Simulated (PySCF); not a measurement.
Si₅NH₁₁: excited-state calculation

The run: excited-state calculation of Si₅NH₁₁. Method and program: TDDFT PBE0/def2-SVPD, vertical, gas phase, core orbitals frozen in the response (PySCF 2.14.0).

The geometry comes from this level: GFN2-xTB.

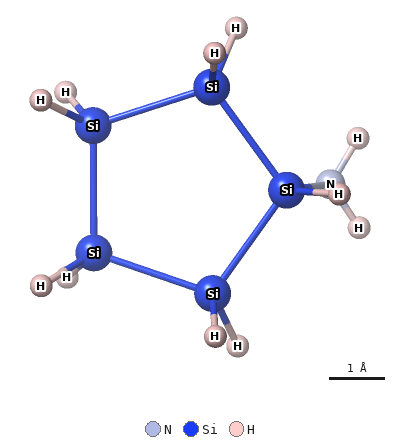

The structure (ball-and-stick view, seen at a tilt).

**Input file**
```
{"job": {"kind": "uv", "xc": "PBE0", "basis": "def2-SVPD", "nstates": 6, "ntriplets": 2}, "charge": 0, "multiplicity": 1}
N      2.581026     0.220754    -0.476445
Si     1.435246    -0.160444     0.767419
Si     0.183135    -1.934175    -0.087970
Si    -1.841315    -1.046201    -0.837605
Si    -1.922043     1.206955    -0.222096
Si     0.058433     1.719053     0.902359
H      3.179655    -0.509679    -0.827832
H      3.114055     1.072603    -0.402318
H      2.107601    -0.488105     2.046957
H      0.883748    -2.692521    -1.134367
H     -0.053039    -2.951772     0.947251
H     -1.996091    -1.206522    -2.289685
H     -2.991886    -1.786747    -0.301433
H     -2.124640     2.069614    -1.394000
H     -3.100197     1.495472     0.607120
H     -0.215164     2.063821     2.305747
H      0.694477     2.939923     0.386986
```

The first line tells a small driver script what to run in PySCF; the rest is the geometry in Å.

Hardware: 1 CPU thread, shared host.

Launch command:
```bash
OMP_NUM_THREADS=1 python <driver script> task.json out
```

**What the program printed**
```
coarse grid: 16008 points
cycle   1  E = -1507.4837933302  dE =  1.038e-01  |g| = 3.945e-01  |ddm| = 5.297e+00
cycle   2  E = -1507.4467957353  dE =  3.700e-02  |g| = 5.614e-01  |ddm| = 1.239e+00
cycle   3  E = -1507.5196815454  dE = -7.289e-02  |g| = 4.209e-02  |ddm| = 6.742e-01
cycle   4  E = -1507.5201687653  dE = -4.872e-04  |g| = 1.232e-02  |ddm| = 1.081e-01
cycle   5  E = -1507.5202284072  dE = -5.964e-05  |g| = 4.313e-03  |ddm| = 4.395e-02
cycle   6  E = -1507.5202357945  dE = -7.387e-06  |g| = 5.669e-04  |ddm| = 1.181e-02
final grid: 129720 points
cycle   7  E = -1507.6997805269  dE = -1.259e-05  |g| = 5.407e-03  |ddm| = 6.282e-02
cycle   8  E = -1507.6997719826  dE =  8.544e-06  |g| = 8.216e-03  |ddm| = 1.448e-02
cycle   9  E = -1507.6997870625  dE = -1.508e-05  |g| = 1.844e-04  |ddm| = 9.293e-03
cycle  10  E = -1507.6997870730  dE = -1.056e-08  |g| = 8.507e-05  |ddm| = 6.880e-04
cycle  11  E = -1507.6997870761  dE = -3.101e-09  |g| = 1.871e-05  |ddm| = 2.508e-04
cycle  12  E = -1507.6997870763  dE = -1.519e-10  |g| = 2.650e-06  |ddm| = 5.664e-05
```

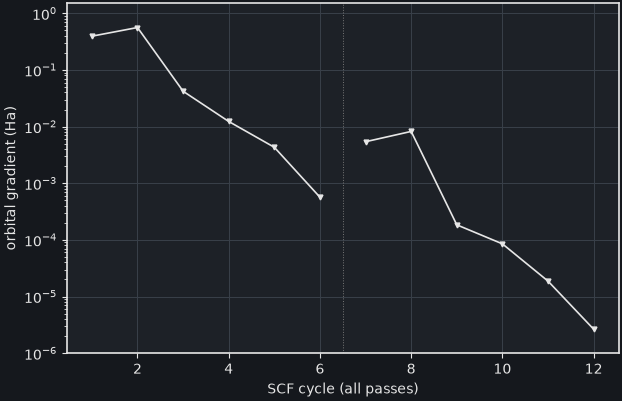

Convergence of the self-consistent field: orbital gradient against the SCF cycle. The dotted line marks the change from a coarse to the final integration grid. The first 6 cycles use a coarse grid, the final grid takes over at cycle 7, and the field converges after 12 cycles in all.

```
converged SCF energy = -1507.6997870763

Static polarisability (au): isotropic 153.358, principal 121.165 168.158 170.752

Singlet excitations
state   eV       nm        f      main configurations
  1   4.7077    263.4   0.00080   H->L 0.97
  2   5.0105    247.4   0.00564   H-1->L 0.99
  3   5.2027    238.3   0.00060   H-2->L 0.97
  4   5.9052    210.0   0.00176   H-3->L 0.97
  5   5.9131    209.7   0.00809   H->L+1 0.90
  6   6.0870    203.7   0.00396   H->L+3 0.81, H->L+5 0.11

Triplet excitations (Tamm-Dancoff, eV): 4.4612 4.6488
```

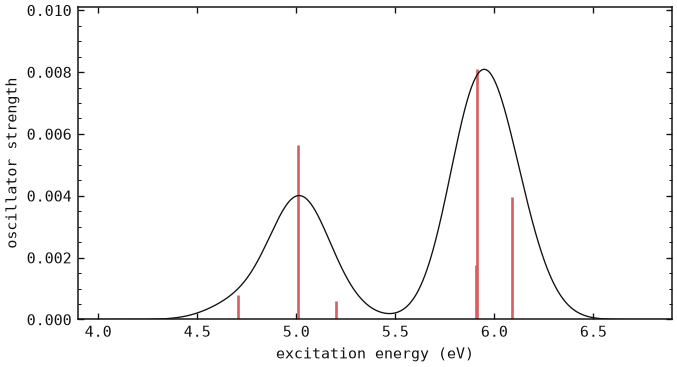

Computed excitations as sticks (degenerate states added up, dark ones marked on the axis), with a Gaussian envelope of 0.35 eV full width at half maximum, scaled to the tallest. Of the 6 states the lowest lies at 4.71 eV (f = 0.001); the strongest line is at 5.91 eV, or 210 nm (f = 0.008).

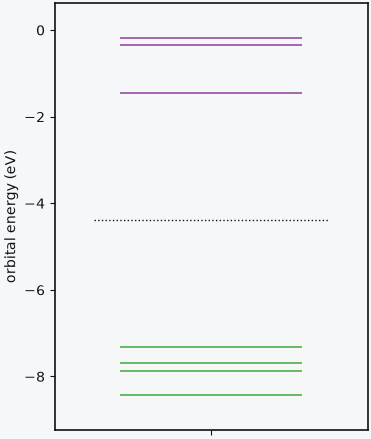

Orbital energies near the frontier; the dotted line parts filled from empty levels, and levels within 0.02 eV of each other stand side by side. Highest filled −7.31 eV, lowest empty −1.44 eV, 5.87 eV apart.

**Key numbers**

| quantity | value |
| --- | --- |
| outcome | converged |
| total energy | −1507.699787 hartree |
| HOMO | −7.31 eV |
| LUMO | −1.44 eV |
| dipole moment | 1.49 D |
| mean polarisability | 153.36 a.u. |
| lowest singlet excitation | 4.71 eV |
| wall time | 35 s |
| peak memory | 0.86 GiB |

Hardware: one thread of Arm Neoverse V1. The machine was shared with other jobs.
